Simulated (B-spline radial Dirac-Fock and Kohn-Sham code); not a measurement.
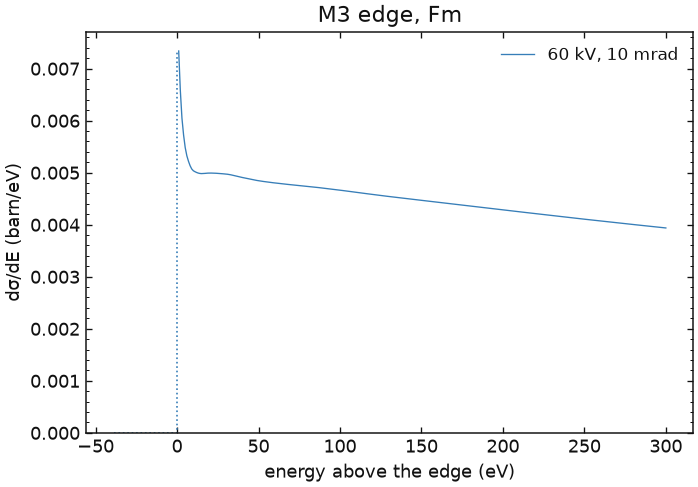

Energy-differential cross section of an inner-shell edge in electron energy loss, for the beam voltage and collection angle in the key. The figure is for the fermium atom, M3 (3p3/2) edge at 5392.1 eV (a computed orbital energy). Level of theory: the first Born approximation on oscillator strengths in a Dirac–Hartree–Slater potential with a Latter tail, continuum alone (no white lines or fine structure); calculated with a radial B-spline solver.

What partial cross section goes with a 100 eV window at 60 kV, 10 mrad?

0.494 barn.

What shape has the edge at 60 kV, 10 mrad?

An edge that is largest at threshold, dips and rises to a second, lower hump.
